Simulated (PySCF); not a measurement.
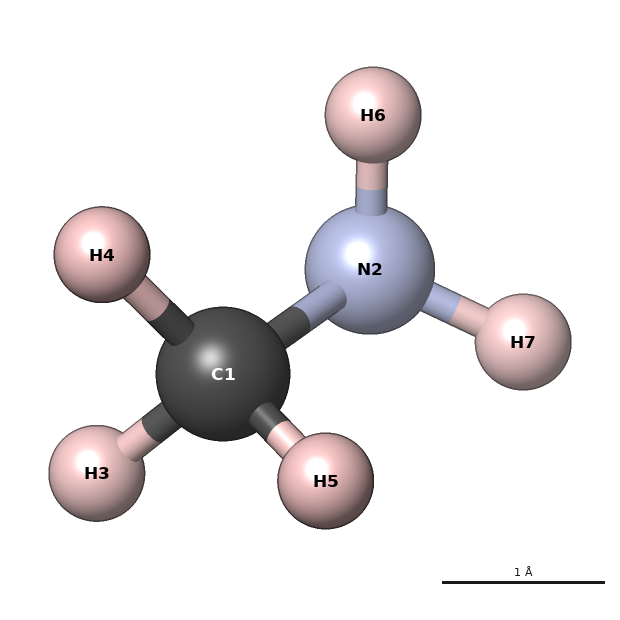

The view is orthographic, and the bar gives the scale. Geometry: a frame of a GFN2-xTB molecular-dynamics simulation, not a minimum.

Give an XYZ file in the frame of the picture: x to the right, y up, z towards the viewer, origin at the mean of the atomic positions.

```xyz
7
CH5N
C   -0.40  -0.27   0.37
N    0.51   0.37  -0.76
H   -1.18  -0.89  -0.16
H   -1.15   0.47   0.92
H    0.24  -0.94   0.91
H    0.53   1.33  -0.39
H    1.46  -0.07  -0.88
```

The PBE0/pcSseg-1 NMR shielding run behind this (7 atoms in its input) needed 4.3 s (wall time) on one thread (processor not recorded).
